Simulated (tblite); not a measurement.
# Frequency calculation, with input and output: C$_{4}$H$_{5}$N (charge +1)

System: C$_{4}$H$_{5}$N, charge +1, multiplicity 2, SMILES [CH2][CH+]CC#N.
Method: GFN2-xTB harmonic vibrations, gas phase (tblite 0.8.0).

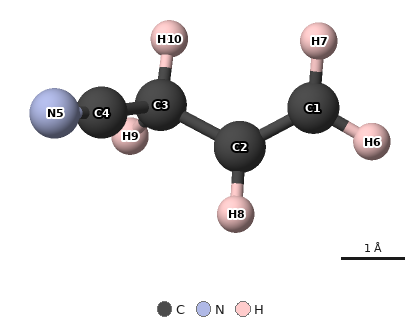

Fig. 1: The input geometry (ball-and-stick view, seen at a tilt; atoms are numbered from 1 in the order of the input).

## Results in brief

```json
{"quantity": "outcome", "value": "converged"}
{"quantity": "total energy", "value": "−365.2024 eV"}
{"quantity": "zero-point energy", "value": "46.1220 kcal/mol"}
{"quantity": "hardware", "value": "1 CPU thread, shared host"}
{"quantity": "peak memory", "value": "0.39 GiB"}
```

## The input
```
{"job": {"kind": "ir", "xc": "GFN2-xTB", "basis": "xTB"}, "charge": 1, "multiplicity": 2}
C     -1.475473    -0.775630    -0.033511
C     -0.340338    -0.275632    -0.554861
C      0.891936    -0.008138     0.220733
C      1.176132     1.413160     0.220791
N      1.402197     2.523218     0.303373
H     -2.240104    -1.221023    -0.659485
H     -1.693401    -0.767074     1.029022
H     -0.285623    -0.041932    -1.617152
H      1.775436    -0.461703    -0.258272
H      0.825463    -0.360765     1.255875
```

The first line tells a small driver script what to run in tblite; the rest is the geometry in Å.

Launch command:
```bash
OMP_NUM_THREADS=1 python <driver script> task.json out
```

## What the program printed
```
mode    cm-1     km/mol
  1      64.0      1.78
  2     201.0      2.90
  3     344.6     10.25
  4     365.3     20.63
  5     438.6      7.67
  6     531.2    124.71
  7     819.1     69.56
  8     832.8     96.20
  9     895.4     31.94
 10     902.1     11.32
 11     962.6      9.60
 12    1019.9     10.08
 13    1113.7     22.68
 14    1184.1     12.92
 15    1218.0     13.63
 16    1300.3     64.86
 17    1333.5     48.44
 18    1450.0     23.39
 19    2416.0     90.73
 20    2865.2     78.51
 21    2955.5      6.15
 22    2979.8     39.00
 23    3024.0    162.99
 24    3046.2     64.06
ZPE 192.975  H(298)-E 210.674  G(298)-E 116.381 kJ/mol  S 316.26 J/(mol K)
```

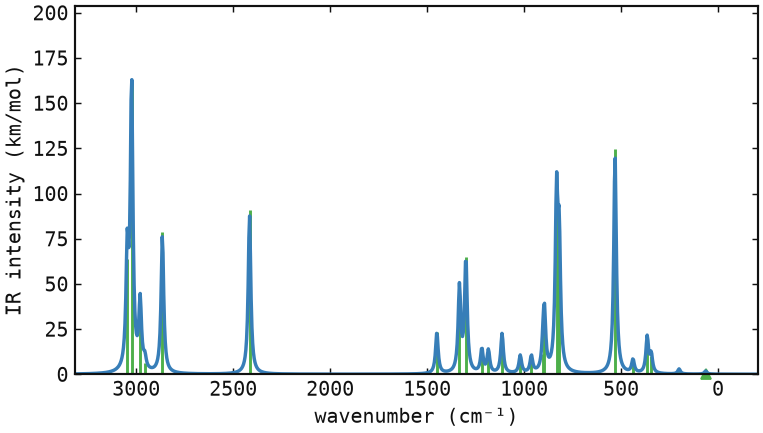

Fig. 2: Harmonic infrared spectrum, unscaled: sticks (degenerate modes added up, dark ones marked on the axis) with a Lorentzian envelope of 16 cm⁻¹ full width, scaled to the tallest stick. 24 modes from 64 to 3046 cm⁻¹, none imaginary. The strongest line is at 3024 cm⁻¹ (163 km/mol).

The GFN2-xTB harmonic vibrations run behind this (10 atoms in its input) took 0.18 s of wall time on one thread of Intel Xeon Platinum 8488C. The machine was shared with other jobs.
